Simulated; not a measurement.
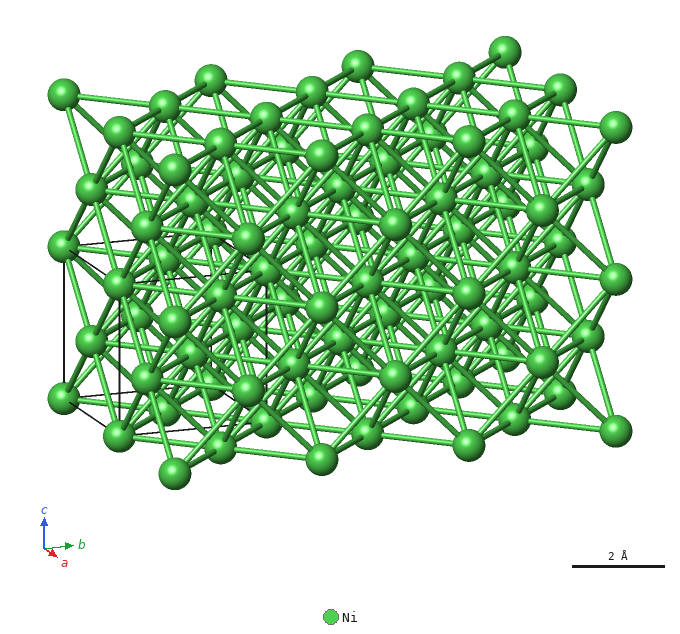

Fig. 1: The structure as given in the input (ball-and-stick view of the cell 4 times as large as that of the calculation, set on its symmetry axes, repeated 2 × 3 × 2, seen slightly off an axis).

Run report: Ni, single-point calculation

- system: Ni (Fm-3m, 1 atom in the cell)
- method: DFT, LDA, all-electron LAPW, scalar-relativistic, spin-polarised

Figures and captions count atoms from 1; the log counts them from 0 in places.

## What the program printed
```
LAPW: plane waves up to 9.672 Å⁻¹, error target 5.0e-4 eV per atom; small_component_spin mean_spin; Ni in spheres of 1.211 Å, 18 of its electrons in bands, Dirac shells [] (how accurate: hamiltonian.pseudopotentials.lapw.basis_error, Limitations)
Engine: dft, aarch64-unknown-linux-gnu
Pseudopotentials: kind: all_electron
Pseudopotential: Ni, LAPW, valence charge 18, lapw/all_electron/scalar/gaussian/Ni, Koelling and Harmon's equation, gaussian nucleus
Functional definition: SPW92
  exchange = slater_x
  correlation = pw_c
Crystal: 1 atoms, lattice volume = 10.036 Å³
Basis set: ecut = 356.4013794601605 eV, 169 PW (Γ), exchange–correlation at level 2
Bands: 14, of which v1, the nominal top of the filled ones, is band 9 counted from 1 (8 counted from 0)
Symmetry: 48 space group operations
Space group: Fm-3m (ITA 225), of the structure as read, at distance tolerance 2.2e-5 Å
Magnetic group: BNS 225.116 (UNI 1618), of the structure as read, at distance tolerance 2.2e-5 Å
k-points: 455 of 15625
Non-local potential: Ni, projectors of the file, none
Initial density: superposition of atomic densities (chi_scale 0.1, normalization cell)
Starting moments: Σ|m| = 1 μB on 1 of 1 site
Initial wavefunctions: plane waves of lowest kinetic energy (no species holds an atomic orbital)
Functional: x = slater, c = lda
iter 1 solved again at ethr=1.28e-5 eV; its pass at ethr=1.00e-1 eV (dr2=2.30e-3 eV) is discarded
SCF iter   1: F=—  HF=-41316.620654 eV  |F-HF|=—  |Δ(HF+E_count)|=         —  Δρ=2.06e-2 (↑1.97e-2 ↓2.06e-2)  dr2=2.30e-3  dr2_m=3.67e-2  M=0.622 μB ∫|m|=0.654 μB  β_m=0.30  ethr=1.28e-5  ⟨swp⟩=3.9  Hψ=104498  notcnv=0
Mixer restart at iter 1: flushing history
preconditioner: auto → none  [metal: Δε(μ)=0.002 eV  Ē_g=17.779 eV  σ=0.050 eV  W_gap=0.01  n_scr=0 (ndim 8)  ℏωp=37.1 eV  f_vac=0.000  D(μ)=1.61/eV (n_scr^D=26)]
SCF iter   2: F=—  HF=-41316.623021 eV  |F-HF|=—  |Δ(HF+E_count)|=   2.37e-3  Δρ=1.47e-2 (↑1.42e-2 ↓1.47e-2)  dr2=1.03e-3  dr2_m=1.88e-2  M=0.616 μB ∫|m|=0.654 μB  β_m=0.65  ethr=1.28e-5  ⟨swp⟩=2.0  Hψ=33923  notcnv=0
iter 3 solved again at ethr=3.92e-8 eV; its pass at ethr=5.74e-6 eV (dr2=7.06e-6 eV) is discarded
SCF iter   3: F=—  HF=-41316.626476 eV  |F-HF|=—  |Δ(HF+E_count)|=   3.46e-3  Δρ=3.63e-4 (↑1.24e-4 ↓3.63e-4)  dr2=7.09e-6  dr2_m=3.65e-6  M=0.602 μB ∫|m|=0.659 μB  β_m=0.77  ethr=3.92e-8  ⟨swp⟩=2.5  Hψ=62623  notcnv=0
SCF iter   4: F=—  HF=-41316.626607 eV  |F-HF|=—  |Δ(HF+E_count)|=         —  Δρ=1.46e-4 (↑1.46e-4 ↓1.12e-4)  dr2=5.62e-7  dr2_m=1.27e-6  M=0.602 μB ∫|m|=0.660 μB  β_m=0.66  ethr=3.92e-8  ⟨swp⟩=2.5  Hψ=35247  notcnv=0
the basis was enlarged: its passes take 505.8 KiB over the memory plan, 4 of 4 planned eigensolver slots
SCF iter   5: F=—  HF=-41316.626585 eV  |F-HF|=—  |Δ(HF+E_count)|=   2.23e-5  Δρ=1.26e-4 (↑7.53e-5 ↓1.26e-4)  dr2=5.85e-7  dr2_m=6.65e-7  M=0.603 μB ∫|m|=0.660 μB  β_m=0.66  ethr=3.12e-9  ⟨swp⟩=3.0  Hψ=38781  notcnv=0
SCF iter   6: F=—  HF=-41316.626589 eV  |F-HF|=—  |Δ(HF+E_count)|=   4.05e-6  Δρ=4.33e-5 (↑2.29e-5 ↓4.33e-5)  dr2=6.30e-8  dr2_m=7.70e-8  M=0.602 μB ∫|m|=0.661 μB  β_m=0.75  ethr=3.12e-9  ⟨swp⟩=2.5  Hψ=35251  notcnv=0
SCF iter   7: F=—  HF=-41316.626589 eV  |F-HF|=—  |Δ(HF+E_count)|=   7.45e-7  Δρ=6.50e-6 (↑3.00e-6 ↓6.50e-6)  dr2=1.36e-9  dr2_m=1.61e-9  M=0.602 μB ∫|m|=0.661 μB  β_m=0.87  ethr=3.50e-10  ⟨swp⟩=2.7  Hψ=36080  notcnv=0
SCF iter   8: F=—  HF=-41316.626589 eV  |F-HF|=—  |Δ(HF+E_count)|=   1.36e-8  Δρ=1.07e-6 (↑4.55e-7 ↓1.07e-6)  dr2=2.32e-11  dr2_m=4.92e-11  M=0.602 μB ∫|m|=0.661 μB  β_m=0.94  ethr=7.53e-12  ⟨swp⟩=2.9  Hψ=36516  notcnv=0
SCF iter   9: F=-41316.626589 eV  HF=-41316.626589 eV  |F-HF|=2.18e-11  |Δ(HF+E_count)|=   1.39e-9  Δρ=3.50e-8 (↑2.89e-8 ↓3.50e-8)  dr2=1.12e-14  dr2_m=8.57e-14  M=0.602 μB ∫|m|=0.661 μB  ethr=1.00e-12  ⟨swp⟩=2.2  Hψ=34094  notcnv=0
SCF 1 converged in 9 iterations: F = -41316.626589 eV  dr2 = 1.12e-14
```

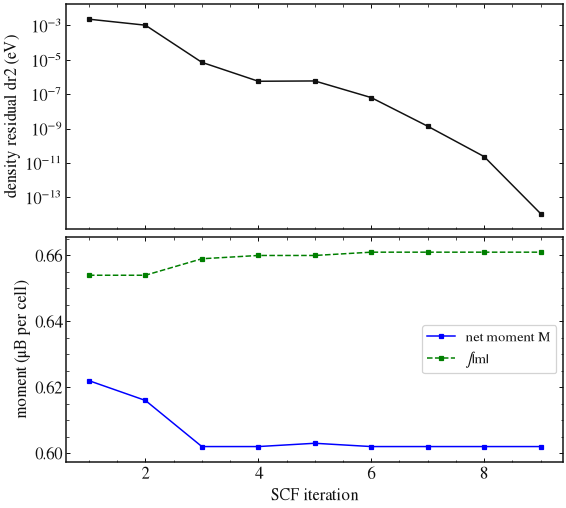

Fig. 2: Convergence of the self-consistent field: density residual dr2 and magnetic moment against the SCF iteration. The residual falls almost steadily, with no more than small rises. The net moment stays at 0.6 μB per cell.

```
SCF converged after 9 iterations
Magnetization: 0.6025 μB (9.3012 up, 8.6988 down)
Absolute magnetization: 0.6613 μB (∫|ρ↑−ρ↓|)
Spin contamination: 0.0037 ħ² per cell (⟨S²⟩ above its minimum at these occupations)
Per-site moments (μB) at R_I (Å): [(0.6197706908182372, 1.210598276907818)]
Free energy (F): -41316.626589 eV
Harris-Foulkes:  -41316.626589 eV  (|F-HF|=2.18e-11)
Internal energy: -41316.613181 eV  (E = F + TS)
E sigma→0 (E₀):  -41316.619885 eV
Entropy (-TS):   -0.013409 eV (-13.409 meV/atom)
Fermi energy:    19.759703 eV
--- Per-component energies (eV) ---
  E_band       = -254.684393
  E_kinetic    = 41960.622758
  E_xc         = -1663.863577
  E_electrostatic = -81613.372362  (all electrons and nuclei)
  E_smearing   = -0.013409  (= −TS)
  E_closure    = 0.000000  (closes the sum)
  E_atoms      = -41308.350595  (free atoms, spherical and without spin; not in F)
  Σ components = -41316.626589   (vs F -41316.626589, Δ=0.00e0)
  Basis errors (estimates in eV, not in F): energy 9.9e-5 per atom: plane waves 8.6e-5 (6.3e-5 summed), levels above the bands 1.1e-217, relativity 3.3e-9, radial functions 1.3e-5, core shells 4.6e-10; eigenvalues (radial functions only) 2.4e-6; not estimated: angular momenta, meshes, grids; target (lapw.basis_error) 5.0e-4; muffin-tin radii Ni 1.211 Å
--- Forces (eV/Å), atoms counted from 1 ---
  atom   1  Ni    -0.00000000    -0.00000000    -0.00000000
  max |Σ_I F_I| component: 2.36e-32 eV/Å
--- Stress (GPa, compression-positive) ---
       -0.119897      -0.000000       0.000000
       -0.000000      -0.119897      -0.000000
        0.000000      -0.000000      -0.119897
  P = ⅓ Tr σ = -0.1199 GPa (-1.199 kbar)
--- Band table (eV; the first three rows and the last of 910) ---
  k-point 0 ↑: bands = ["-83.1644", "-43.8025", "-43.8025", "-43.8025", "10.0769", "17.1446", "17.1446", "17.1446", "18.4522", "18.4522", "43.9580", "48.4063", "48.4063", "48.4063"]
  k-point 1 ↑: bands = ["-83.1636", "-43.8073", "-43.8032", "-43.8032", "10.1437", "17.1253", "17.1609", "17.1609", "18.4448", "18.4448", "43.8088", "47.3753", "48.2423", "48.2423"]
  k-point 2 ↑: bands = ["-83.1612", "-43.8214", "-43.8052", "-43.8052", "10.3425", "17.0702", "17.2069", "17.2069", "18.4258", "18.4258", "43.1199", "45.9868", "47.8679", "47.8679"]
  k-point 454 ↓: bands = ["-82.3331", "-43.2732", "-43.2606", "-43.1784", "15.9605", "16.8244", "17.0185", "18.9394", "20.1465", "27.5683", "28.4849", "30.7305", "31.8876", "50.7099"]
```

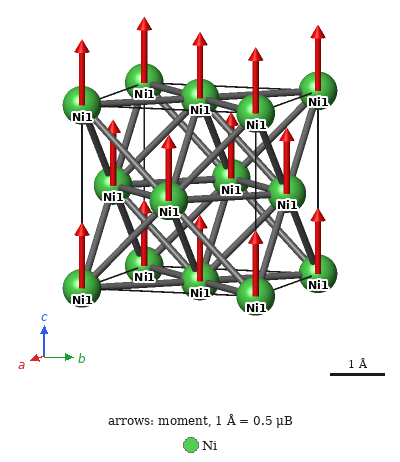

Fig. 3: Magnetic moments of the sites as red arrows (ball-and-stick view of the cell 4 times as large as that of the calculation, set on its symmetry axes, seen slightly off an axis; atoms are numbered from 1 in the order of the input); small moments hardly show. The run is collinear, so the axis drawn is arbitrary. Site moments: Ni1 (0.62 μB). They are counted near the atoms and needn't add up to the moment of the cell.

This output came from the following input.

## The input
```yaml
crystal:
  lattice:
    - [0.0, 1.7120445273, 1.7120445273]
    - [1.7120445273, 0.0, 1.7120445273]
    - [1.7120445273, 1.7120445273, 0.0]
  atoms:
    - { symbol: Ni, position: [0.0, 0.0, 0.0], spin: 1.0 }
magnetization:
  spin_polarized: true
kpoints:
  mp_grid: { grid: [25, 25, 25] }
scf:
  occupations: { method: fermi_dirac, width: 0.05 }
hamiltonian:
  xc: lda
  pseudopotentials: { kind: all_electron, lapw: { basis_error: 0.0005 } }
output:
  forces: true
  stress: true
  eigenvalues: true
```

Command:
```bash
dft run input.yaml --threads 4 --pin off --max-ram 10240MiB --backend cpu --events-out ev --progress --plain --runs-dir out
```

## Summary

```json
{"quantity": "outcome", "value": "converged"}
{"quantity": "space group (tolerance 0.01 Å)", "value": "Fm-3m (225)"}
{"quantity": "electrons in bands (core shells apart)", "value": "18"}
{"quantity": "free energy", "value": "−41316.6266 eV"}
{"quantity": "Fermi energy", "value": "19.760 eV"}
{"quantity": "net moment of the cell", "value": "0.60 μB"}
{"quantity": "integrated absolute moment", "value": "0.66 μB"}
{"quantity": "pressure", "value": "−0.12 GPa"}
{"quantity": "largest force (length of the vector)", "value": "under 0.001 eV/Å"}
{"quantity": "hardware", "value": "4 threads of Arm Neoverse V2, 24 GiB of memory available, shared host"}
{"quantity": "wall time", "value": "19 s (CPU time 70 s)"}
{"quantity": "peak memory", "value": "0.81 GiB"}
```
